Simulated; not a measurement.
The input:

```
crystal:
  lattice:
    - [2.577771, 4.493627, -4.170816]
    - [2.561849, -4.451155, -4.134871]
    - [-5.158189, 0.007448, -4.164422]
  atoms:
    - { symbol: Co, position: [0.0812501588, 0.4115390285, 0.2488377975], spin: 1.05 }
    - { symbol: Co, position: [0.7526827521, 0.0916240479, 0.9243075199], spin: 1.01 }
    - { symbol: Co, position: [0.4132402113, 0.7481263707, 0.5899653418], spin: 0.38 }
    - { symbol: W, position: [0.7409948045, 0.9267777146, 0.5826344435], spin: -0.14 }
    - { symbol: W, position: [0.4270426776, 0.5705171358, 0.2667502447], spin: -0.11 }
    - { symbol: Co, position: [0.0806835493, 0.2430906608, 0.9181361748], spin: 1.53 }
    - { symbol: Co, position: [0.7572658345, 0.5829873131, 0.4139352548], spin: 0.65 }
    - { symbol: Co, position: [0.4165521462, 0.2442666175, 0.0760223785], spin: 1.15 }
    - { symbol: Co, position: [0.0789385069, 0.9235810339, 0.7524004536], spin: 1.09 }
    - { symbol: Co, position: [0.5900145344, 0.2463858201, 0.4034546245], spin: 0.92 }
    - { symbol: Co, position: [0.2469210878, 0.9282794224, 0.0845349907], spin: 1.03 }
    - { symbol: Co, position: [0.9095702059, 0.5778746724, 0.7477600042], spin: 0.59 }
    - { symbol: Co, position: [0.9183487437, 0.7565113357, 0.0824985051], spin: 0.99 }
    - { symbol: W, position: [0.5904881176, 0.3986552372, 0.7327019551], spin: -0.14 }
    - { symbol: Co, position: [0.2542868516, 0.0893916481, 0.4123460069], spin: 1.67 }
    - { symbol: Co, position: [0.9159170972, 0.087586275, 0.2454002352], spin: 1.37 }
    - { symbol: W, position: [0.5908423737, 0.7566674426, 0.93282307] }
    - { symbol: Co, position: [0.2463571274, 0.4099275703, 0.5850438939], spin: 0.7 }
    - { symbol: Co, position: [0.926087253, 0.2532956612, 0.577534026], spin: 1.43 }
    - { symbol: Co, position: [0.5778822366, 0.9240679409, 0.25393632], spin: 0.93 }
    - { symbol: W, position: [0.2243237659, 0.5833071402, 0.9111685112], spin: -0.13 }
    - { symbol: Co, position: [0.7611798561, 0.4150615404, 0.0870764], spin: 1.33 }
    - { symbol: Co, position: [0.4034443014, 0.0813601942, 0.7488962799], spin: 1.33 }
    - { symbol: W, position: [0.0852677928, 0.7560939593, 0.4156487124] }
basis:
  ecutwfc: 420
kpoints:
  mp_grid: { grid: [3, 3, 4] }
hamiltonian:
  xc: pbe
scf:
  occupations: { method: gaussian, width: 0.1 }
  lower_state_search: "off"
  n_extra_bands: 21
output:
  forces: true
  stress: true
  eigenvalues: true
  populations: true
  dos:
    method: { smearing: { sigma: 0.1, scheme: gaussian } }
    projected: true
    de: 0.02
magnetization:
  spin_polarized: true
```

Run as:
```bash
dft run input.yaml --threads 4 --pin off --max-ram 9216MiB --backend cpu --events-out ev --progress --plain --runs-dir out
```

Predict the main features of the density of states.

It is a metal. The density of states at the Fermi level is about 26 per eV and cell (mean within 0.25 eV), or 1.1 per atom. By projected weight, the states within 0.3 eV of the Fermi level are Co (80 %) and W (20 %). At the Fermi level spin up gives about 11 and spin down about 15 states per eV, a polarisation (up − down)/(up + down) of about −0.1. The two spin channels differ: the cell has a net moment of 15.1 μB, with spin up in the majority.

The k mesh is coarse for this system. Spin-orbit coupling is left out, which matters for W.

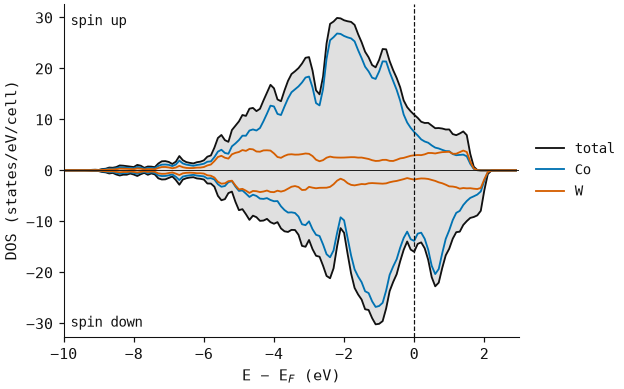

Density of states. Energies are counted from the Fermi level. The partial curves are projected on Löwdin-orthogonalised atomic shells. Spin-down states are drawn negative.

Run time: the PBE single point behind this (24 atoms in its input) took 6.2 min on 4 threads of Arm Neoverse V2, with a peak memory of 2.8 GiB. The host was shared with other jobs. The program was a development build.
